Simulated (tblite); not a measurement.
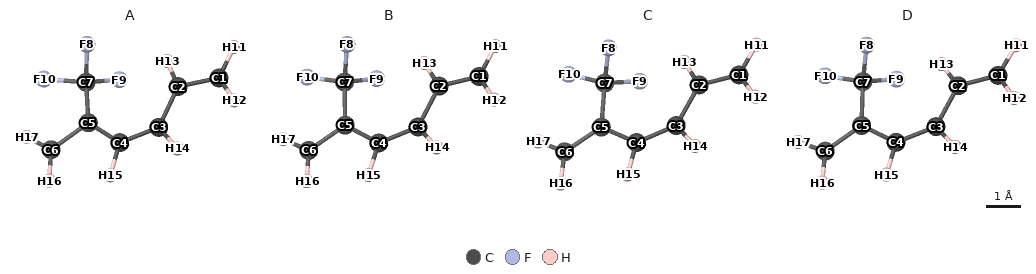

4 geometries from one relaxation of C7H7F3, in shuffled order. Style: ball-and-stick. Shown at a tilt.

The calculation used tblite 0.8.0, GFN2-xTB geometry optimisation, gas phase. 

Order the frames from highest to lowest energy.

Answer. A, B, D, C. They are steps 0, 4, 9, 41, at +90.6 kJ/mol, +20.0 kJ/mol, +5.01 kJ/mol relative to the last. After 41 geometry steps the energy has fallen by 90.6 kJ/mol. F10 moves most after the best rigid fit: 0.25 Å. Largest moves by element: F 0.25 Å, H 0.24 Å, C 0.20 Å. Some distances before and after: C7–F10 1.433 → 1.343 Å, C5–C7 1.441 → 1.508 Å, C5–C6 1.382 → 1.338 Å, C3–C4 1.309 → 1.346 Å. Bond angles that change, for instance: C4–C5–C7 136.0° → 121.7°, C3–C2–H13 132.3° → 120.1°, C4–C5–C6 111.0° → 120.6°. Cost: 0.45 s on 1 thread of Arm Neoverse N1, with other jobs on the host.
